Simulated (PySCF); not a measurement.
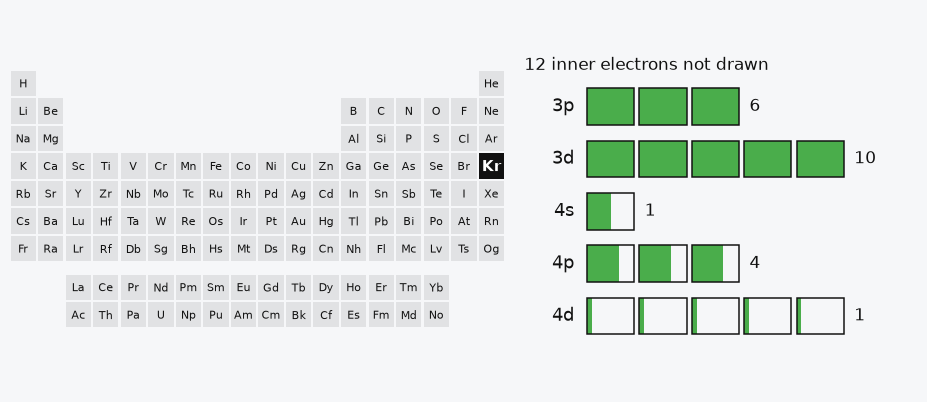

**Figure 1.** Left, the place of krypton in the periodic table; right, the outer shells of the nominal configuration: a box for each of the 2l + 1 orbitals, shaded by the share of the shell that is filled, with the electron count at the right.

# Atomic calculation for Kr²⁺

System: Kr²⁺, configuration 1s2 2s2 2p6 3s2 3p6 3d10 4s1 4p4 4d1, multiplicity 5.
Method: unrestricted PBE0, aug-cc-pwCVTZ-PP with ECP10, scalar-relativistic core potential (PySCF).

**Input file**
```python
from pyscf import gto, scf, dft, mp, cc
import basis_set_exchange as bse
txt = bse.get_basis("aug-cc-pwCVTZ-PP", elements=["Kr"], fmt="nwchem", header=False)
cut = txt.index("\nECP")
mol = gto.M(atom="Kr 0 0 0", charge=2, spin=4, symmetry="D2h",
            basis=gto.basis.parse(txt[:cut]),
            ecp={"Kr": gto.basis.parse_ecp(txt[cut:])})
mf = dft.UKS(mol, xc="PBE0")
mf.irrep_nelec = {'Ag': (4, 3), 'B1g': (1, 1), 'B2g': (2, 1), 'B3g': (1, 1), 'B1u': (2, 1), 'B2u': (2, 2), 'B3u': (2, 1)}
mf.kernel()
```

The script is an equivalent of what the driver set up; the driver started from orbitals of its own, so the log can be shorter than this script's would be, and it computed the properties (radii, ⟨L²⟩, response) afterwards. It held the occupations shell by shell, which the script's counts by irreducible representation don't always enforce.

Launched within a batch (the task file carries these settings):
```bash
OMP_NUM_THREADS=1 python <driver script> TASK.json OUT
```

**Output (extracts)**
```
damping factor = 0
level_shift factor = 0
DIIS = <class 'pyscf.scf.diis.CDIIS'>
diis_start_cycle = 1
diis_space = 10
diis_damp = 0
SCF conv_tol = 1e-09
SCF conv_tol_grad = None
number electrons alpha = 14  beta = 10
XC functionals = PBE0
    C. Adamo and V. Barone.,  J. Chem. Phys. 110, 6158 (1999)
    M. Ernzerhof and G. E. Scuseria.,  J. Chem. Phys. 110, 5029 (1999)
cycle= 1 E= -461.000146026145  delta_E= -0.0175  |g|= 0.044  |ddm|= 0.291
cycle= 2 E= -461.000246971076  delta_E= -0.000101  |g|= 0.0265  |ddm|= 0.0348
cycle= 3 E= -461.00028880559  delta_E= -4.18e-05  |g|= 0.00385  |ddm|= 0.00944
cycle= 4 E= -461.000290069113  delta_E= -1.26e-06  |g|= 0.000227  |ddm|= 0.00167
cycle= 5 E= -461.000290081591  delta_E= -1.25e-08  |g|= 1.53e-05  |ddm|= 0.000278
cycle= 6 E= -461.000290081645  delta_E= -5.39e-11  |g|= 2.13e-06  |ddm|= 2.41e-05
converged SCF energy = -461.000290081645  <S^2> = 6.0021059  2S+1 = 5.0008423
```

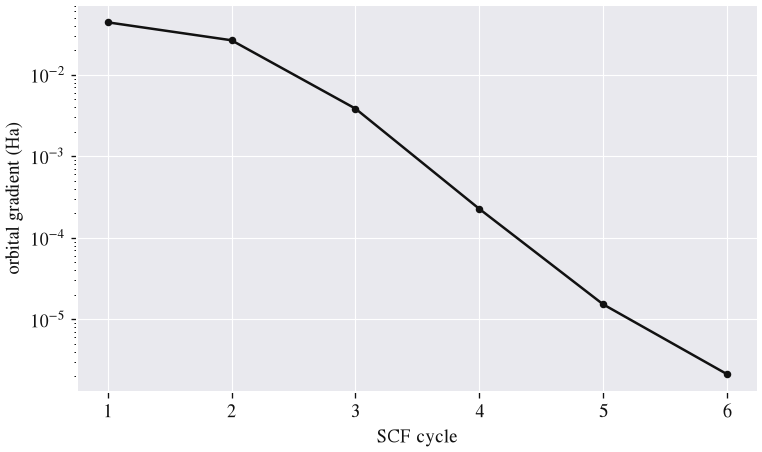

**Figure 2.** Convergence: orbital gradient against the SCF cycle. The residual falls at every step. It goes from 0.044 to 2.1×10⁻⁶ in 6 steps.

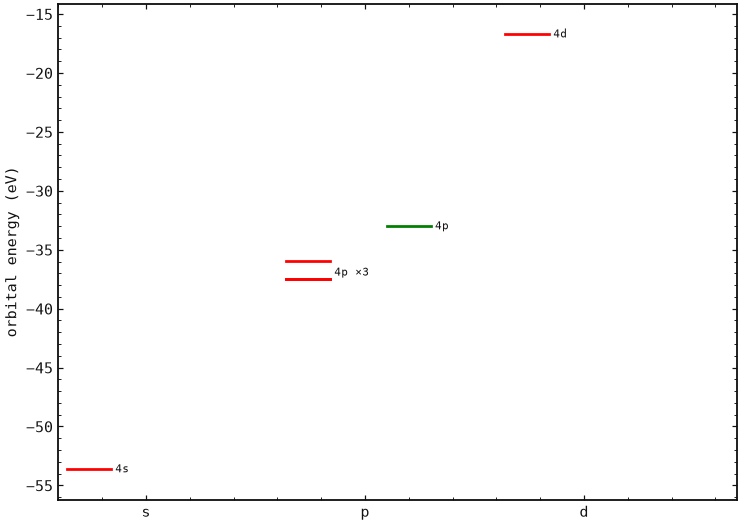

**Figure 3.** Orbital energies of the mean field, from the top down to −53.6 eV, by angular momentum, α spin at the left of each column and β at the right; ×n counts the orbitals under one label. Empty levels that the record names by l alone aren't drawn. The highest filled orbital is 4d α at −16.7 eV, the lowest empty one s β at −44.7 eV.

**Summary**

```tsv
quantity	value
outcome	converged
total energy (valence electrons, under a core potential)	−461.000290 hartree
⟨S²⟩	6.002
⟨L²⟩	8.02
SCF iterations	6
hardware	1 CPU thread, shared host
CPU time	1.6 s (integrals apart)
```

**Notes**

The driver held the occupations shell by shell, and empty s levels lie below the filled 4p. This is not the ground configuration of the species. ⟨L²⟩ departs from that of the intended term, so the determinant mixes terms.
